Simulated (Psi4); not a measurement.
**SnH4S (Sn(SH)H3) at HF/def2-TZVP (core potential)**

What is the energy change on altering one bond length of SnH4S (Sn(SH)H3) at HF/def2-TZVP (core potential)? 

The calculation is run with Psi4 1.11.

2 further runs of the same task are left out: 2 set aside as unsound or not needed.

## (1) The molecule

SnH4S has 6 atoms, charge 0, and is taken as a singlet. As SMILES, `[H][Sn]([H])([H])[SH]`. Geometry: a GFN2-xTB relaxation, a rough one for these elements and not checked as a minimum.

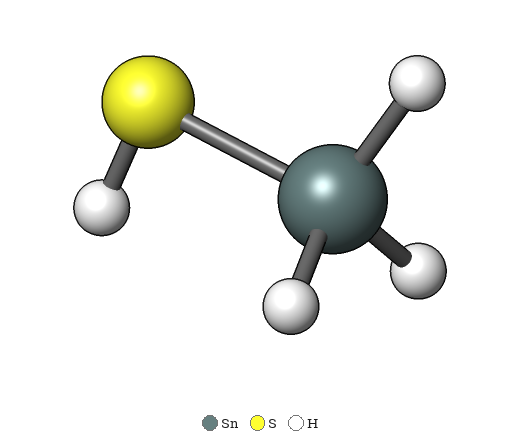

The structure, seen from a chosen angle (tin teal, sulfur yellow, hydrogen white).

## (2) Energy and forces at HF/def2-TZVP (core potential)

File run.py:

```python
import psi4

psi4.set_memory('1600 MB')
psi4.set_num_threads(1)
psi4.core.set_output_file('psi4.out', False)

mol = psi4.geometry("""
0 1
Sn
S 1 2.388999
H 2 1.323666 1 95.57177
H 1 1.662904 2 106.74721 3 177.46314
H 1 1.673398 4 110.12001 2 120.06126
H 1 1.676444 4 109.98053 5 120.29645
symmetry c1
""")

psi4.set_options({
    'reference': 'rhf',
    'puream': True,
    'e_convergence': 1e-09,
    'd_convergence': 1e-08,
    'scf_type': 'pk',
})

E, wfn = psi4.gradient("hf/def2-TZVP", return_wfn=True)
psi4.oeprop(wfn, "MULLIKEN_CHARGES", "QUADRUPOLE", "MAYER_INDICES", title="HF")
print('gradient / Eh bohr^-1')
print(E.np.round(6))
print(f'energy = {wfn.energy():.10f} Eh')
```

Command:

```
$ python run.py
```

psi4.out:

```text
[...]
    !!!  WARNING: ECP capability is in beta. Please check occupations closely.  !!!
[...]
  Running in c1 symmetry.
[...]
  Nuclear repulsion =  117.999327039931089
[...]
  Multiplicity = 1
[...]
  Nalpha       = 21
  Nbeta        = 21
[...]
    Number of basis functions: 111
[...]
 WARNING: Atomic UHF is not converging! Try casting from a smaller basis or call Rob at CCMST.
   -------------------------
[...]
   @RHF iter   1:  -613.15327625476789   -1.48409e+00   3.76267e-03 ADIIS/DIIS
[...]
   @RHF iter  11:  -613.22568085495175   -1.79625e-11   5.91935e-09 DIIS
[...]
  @RHF Final Energy:  -613.22568085495175
   => Energetics <=
    Nuclear Repulsion Energy =            117.9993270399310887
    One-Electron Energy =               -1163.6162964649388414
    Two-Electron Energy =                 432.3912885700559627
    Total Energy =                       -613.2256808549517473
[...]
  -Total Gradient:
     Atom            X                  Y                   Z
    ------   -----------------  -----------------  -----------------
       1       -0.001094265324     0.002517512258     0.000542402554
       2        0.000236888302    -0.002968374491    -0.005946150473
       3       -0.000064888750     0.003202963958    -0.000888470037
       4        0.000566089826    -0.012644722950     0.002094866047
       5        0.008347750013     0.005531119151     0.002152945966
       6       -0.007991574066     0.004361502075     0.002044405942
[...]
 Multipole Moments:
 ------------------------------------------------------------------------------------
     Multipole            Electronic (a.u.)      Nuclear  (a.u.)        Total (a.u.)
 ------------------------------------------------------------------------------------
 L = 1.  Multiply by 2.5417464519 to convert [e a0] to [Debye]
 Dipole X            :         -0.0163005            0.0104417           -0.0058588
 Dipole Y            :          1.4526108           -1.7562881           -0.3036772
 Dipole Z            :        -35.0760745           34.5455103           -0.5305642
 Magnitude           :                                                    0.6113530
 L = 2.  Multiply by 1.3450342976 to convert [e a0^2] to [Debye ang]
 Quadrupole XX       :        -45.5386033           13.3007344          -32.2378690
 Quadrupole XY       :          0.0049405           -0.0038887            0.0010518
[...]
  Mulliken Charges: (a.u.)
   Center  Symbol    Alpha    Beta     Spin     Total
       1    SN    10.71042 10.71042  0.00000  0.57916
       2     S     8.24332  8.24332  0.00000 -0.48664
       3     H     0.42525  0.42525  0.00000  0.14951
       4     H     0.53787  0.53787  0.00000 -0.07574
       5     H     0.54138  0.54138  0.00000 -0.08277
       6     H     0.54176  0.54176  0.00000 -0.08352
   Total alpha = 21.00000, Total beta = 21.00000, Total charge = -0.00000
  Mayer Bond Indices:
[...]
```

The script printed:

```text
gradient / Eh bohr^-1
[[-1.0940e-03  2.5180e-03  5.4200e-04]
 [ 2.3700e-04 -2.9680e-03 -5.9460e-03]
 [-6.5000e-05  3.2030e-03 -8.8800e-04]
 [ 5.6600e-04 -1.2645e-02  2.0950e-03]
 [ 8.3480e-03  5.5310e-03  2.1530e-03]
 [-7.9920e-03  4.3620e-03  2.0440e-03]]
energy = -613.2256808550 Eh
```

Run time: 14 s. Hardware: 1 thread of Intel Xeon Platinum 8488C (Sapphire Rapids), shared host; peak memory 0.5 GiB.

## (3) The distorted shape: a single-point energy at HF/def2-TZVP (core potential)

File input.json:

```json
{
  "schema_name": "qcschema_input",
  "schema_version": 1,
  "molecule": {
    "schema_name": "qcschema_molecule",
    "schema_version": 2,
    "symbols": ["Sn", "S", "H", "H", "H", "H"],
    "geometry": [2.17889769, -3.09214185, 0.28568124, 2.27963899, -3.05211745, 4.79893304, -0.2016659, -2.94472432, 5.09630034, 5.16708381, -3.09418275, -0.68675293, -1.12172253, 2.53331015, -2.13514486, 0.69950669, -5.6923672, -0.75671059],
    "molecular_charge": 0,
    "molecular_multiplicity": 1,
    "fix_symmetry": "c1",
    "fix_com": true,
    "fix_orientation": true
  },
  "driver": "energy",
  "model": {
    "method": "scf",
    "basis": "def2-TZVP"
  },
  "keywords": {
    "puream": true,
    "e_convergence": 1e-09,
    "d_convergence": 1e-08,
    "scf_type": "pk",
    "scf_properties": ["MULLIKEN_CHARGES", "QUADRUPOLE", "MAYER_INDICES"]
  }
}
```

Command:

```
$ psi4 --qcschema input.json -n 1 --memory 1600MB
```

stdout:

```text
[...]
    !!!  WARNING: ECP capability is in beta. Please check occupations closely.  !!!
[...]
  Running in c1 symmetry.
[...]
  Nuclear repulsion =  113.167331481736866
[...]
  Multiplicity = 1
[...]
  Nalpha       = 21
  Nbeta        = 21
[...]
    Number of basis functions: 111
[...]
 WARNING: Atomic UHF is not converging! Try casting from a smaller basis or call Rob at CCMST.
   -------------------------
[...]
   @RHF iter   1:  -612.84598311443119   -1.45980e+00   4.63487e-03 ADIIS/DIIS
[...]
   @RHF iter  13:  -613.04818405079709   -4.32010e-12   3.84806e-09 DIIS
[...]
    Orbital Energies [Eh]
    ---------------------
    Doubly Occupied:
       1A    -91.982538     2A     -8.988125     3A     -6.669153
       4A     -6.668573     5A     -6.667671     6A     -5.933111
       7A     -4.125054     8A     -4.121192     9A     -4.119678
      10A     -1.392537    11A     -1.390354    12A     -1.390098
      13A     -1.384391    14A     -1.383128    15A     -0.985672
      16A     -0.691812    17A     -0.570840    18A     -0.499271
      19A     -0.459766    20A     -0.412758    21A     -0.277575
[...]
  @RHF Final Energy:  -613.04818405079709
   => Energetics <=
    Nuclear Repulsion Energy =            113.1673314817368663
    One-Electron Energy =               -1152.2044394798149369
    Two-Electron Energy =                 425.9889239472808526
    Total Energy =                       -613.0481840507970901
[...]
 Multipole Moments:
 ------------------------------------------------------------------------------------
     Multipole            Electronic (a.u.)      Nuclear  (a.u.)        Total (a.u.)
 ------------------------------------------------------------------------------------
 L = 1.  Multiply by 2.5417464519 to convert [e a0] to [Debye]
 Dipole X            :        -88.3691338           88.9531751            0.5840413
 Dipole Y            :        124.4820699         -126.0589640           -1.5768941
 Dipole Z            :        -84.1583053           84.5856079            0.4273026
 Magnitude           :                                                    1.7350178
 L = 2.  Multiply by 1.3450342976 to convert [e a0^2] to [Debye ang]
 Quadrupole XX       :       -246.3296075          216.0821512          -30.2474562
 Quadrupole XY       :        281.2222700         -281.7653223           -0.5430523
[...]
  Mulliken Charges: (a.u.)
   Center  Symbol    Alpha    Beta     Spin     Total
       1    SN    10.72555 10.72555  0.00000  0.54889
       2     S     8.20460  8.20460  0.00000 -0.40921
       3     H     0.41418  0.41418  0.00000  0.17164
       4     H     0.51010  0.51010  0.00000 -0.02020
       5     H     0.63568  0.63568  0.00000 -0.27136
       6     H     0.50988  0.50988  0.00000 -0.01977
   Total alpha = 21.00000, Total beta = 21.00000, Total charge = -0.00000
  Mayer Bond Indices:
[...]
```

The result, in JSON:

```text
{
 "driver": "energy",
 "model": {
  "method": "scf",
  "basis": "def2-TZVP"
 },
 "success": true,
 "return_result": -613.0481840507971,
 "properties": {
  "calcinfo_nbasis": 111,
  "calcinfo_nmo": 111,
  "calcinfo_nalpha": 21,
  "calcinfo_nbeta": 21,
  "calcinfo_natom": 6,
  "nuclear_repulsion_energy": 113.16733148173687,
  "return_energy": -613.0481840507971,
  "scf_one_electron_energy": -1152.204439479815,
  "scf_two_electron_energy": 425.98892394728085,
  "scf_dipole_moment": [0.5840412631508087, -1.5768941394024694, 0.4273025896238778],
  "scf_total_energy": -613.0481840507971,
  "scf_iterations": 13
 }
}
```

Wall time 5.1 s (1 thread of Intel Xeon Platinum 8488C (Sapphire Rapids), shared host); peak memory 0.5 GiB.

## (4) Results

Level: HF/def2-TZVP (core potential).

| quantity | value |
| --- | --- |
| first shape: total energy | -613.22568 Eh |
| first shape: dipole moment | 1.55 D |
| first shape: HOMO energy | -10.11 eV |
| first shape: LUMO energy | 2.13 eV |
| first shape: HOMO–LUMO gap | 12.24 eV |
| first shape: largest force on an atom | 0.660 eV/Å |
| distorted shape: total energy | -613.04818 Eh |
| distorted shape: dipole moment | 4.41 D |
| distorted shape: HOMO energy | -7.55 eV |
| distorted shape: LUMO energy | -1.56 eV |
| distorted shape: HOMO–LUMO gap | 5.99 eV |
| energy change with the Sn1–H5 bond stretched from 1.673 to 3.681 Å | 4.830 eV |

In words: One bond (distorted shape) is far stretched, which a spin-restricted single reference describes badly; a broken-symmetry solution may lie lower. With the Sn1–H5 bond stretched from 1.673 to 3.681 Å the energy rises by 4.83 eV (466 kJ/mol). The first shape isn't relaxed at this level, so the change isn't measured from a minimum. A restricted reference can't describe the breaking bond well at this length. The largest force (first shape) is 0.66 eV/Å: the shape isn't a stationary point for this species at this level. Mulliken charges (first shape) run from -0.49 on S2 to +0.58 on Sn1; they depend strongly on the basis.
